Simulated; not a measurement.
Two G0W0 runs on WSeTe/WSeTe (multilayer of trigonal-prismatic sheets).

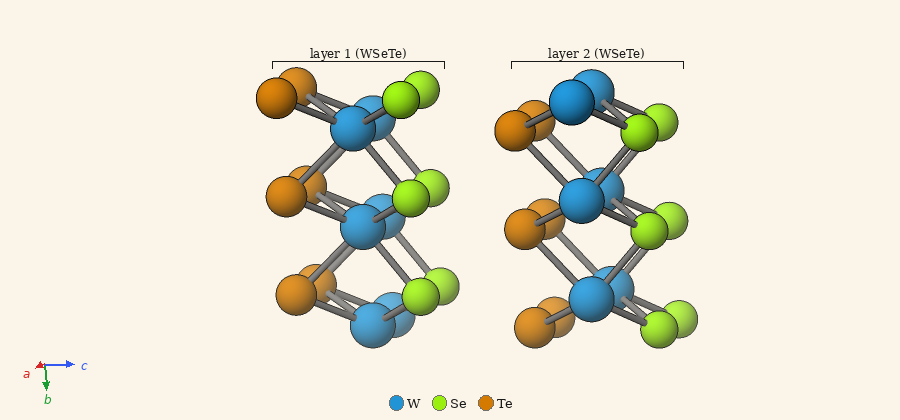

The structure (tungsten blue, selenium green, tellurium orange). 2×3×1 cells are drawn.

The cell holds 6 atoms: 2 W, 2 Se and 2 Te. Cell: a = 3.338 Å, b = 3.338 Å, c = 43.100 Å, α = 90.0°, β = 90.0°, γ = 120.0°. Regions: layer 1 (WSeTe), 3 atoms (1 W, 1 Se and 1 Te); layer 2 (WSeTe), 3 atoms (1 W, 1 Se and 1 Te). Vacuum lies along c.

```xyz
6
Lattice="3.3382 0.0000 0.0000 -1.6691 2.8909 0.0000 0.0000 0.0000 43.1000" Properties=species:S:1:pos:R:3
W     0.0000    1.9273   18.4480
Se    1.6691    0.9636   20.0791
Te    1.6691    0.9636   16.5697
W     1.6691    0.9636   24.9007
Se    0.0000    1.9273   26.5303
Te    0.0000    1.9273   23.0188
```

The structure was relaxed with PBEsol-D3(BJ). The runs that relaxed it are not among those shown. Spin-orbit coupling is left out unless a run names it.

The first (start PBEsol, 6×6×1 mesh, 494 empty bands, screening to 65 eV, PAW set soft_1 files; 4 threads of Arm Neoverse V1, shared host) gave, on its mesh: starting gap 0.87 eV, G0W0 gap 1.25 eV, mean of 1 + 4πα/V (set by the cell height) 4.52, 13 min.

**Question.** The second changes empty bands from 494 to 204 and screening cutoff (eV) from 65.0 to 36. What does it give?

It gave: starting gap 0.87 eV, G0W0 gap 1.20 eV, mean of 1 + 4πα/V (set by the cell height) 4.54, 2.5 min. The G0W0 gap moves by −0.05 eV, +0.00 eV from the start and −0.05 eV from the correction. Σc changes by +0.34 eV at the valence top and +0.29 eV at the conduction bottom, and Σx − Vxc between them by −0.0001 eV.

Limits: not at the basis limit; coarse mesh for a sheet; no spin-orbit coupling.

[Paths, hosts, dates, memory and timing lines, banners, echoed tables and standing remarks are left out of the program output.]

[Logs are printed without paths, hosts, clocks, repeated set-up lines and the standing remarks that a program may print on its own settings, such as how far it seeks lower states.]

[Runs of the session that timed out or met a known fault of the program may be left out.]

[Cells called generated may have been cut or substituted from an entry of the Crystallography Open Database or the Materials Project.]

[Hosts, paths, dates, database ids (printed as entryN), source tags and the programs' standing remarks are cut or masked in the printed files.]
